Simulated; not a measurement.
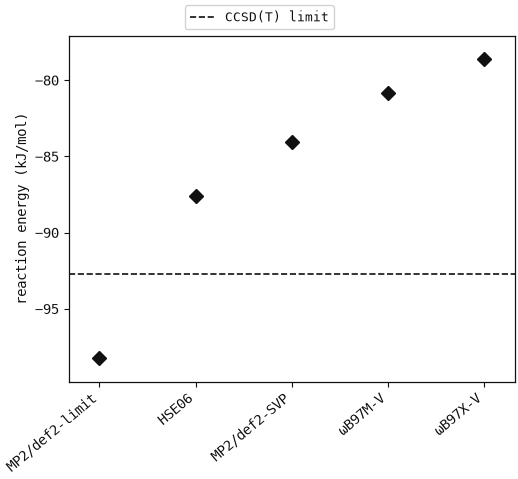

Electronic reaction energy of C₂H₅FS (CC(F)S) + H₂ ([H][H]) → C₂H₆S (CCS) + HF (F) (SMILES in brackets) at several levels (functionals in def2-TZVPP unless a basis is named), isolated molecules at PBE0-D4 triple-zeta geometries, minima by their frequencies, no zero-point or thermal terms. The line is frozen-core CCSD(T) at the basis limit (MP2 extrapolated from triple and quadruple zeta, plus CCSD(T) less MP2 in a smaller set). No dispersion term is added to HSE06. The distance of MP2/def2-SVP to the limit includes basis error.

Q: What range do the values span, the line included?

A: From −98.2 kJ/mol (MP2/def2-limit) to −78.6 kJ/mol (ωB97X-V).

Q: Give the values.

A:
| level | kJ/mol | less CCSD(T) limit |
| --- | --- | --- |
| MP2/def2-limit | −98.2 | −5.5 |
| HSE06 | −87.6 | 5.1 |
| MP2/def2-SVP | −84.1 | 8.7 |
| ωB97M-V | −80.8 | 11.9 |
| ωB97X-V | −78.6 | 14.1 |
| CCSD(T) limit | −92.7 | 0.0 |
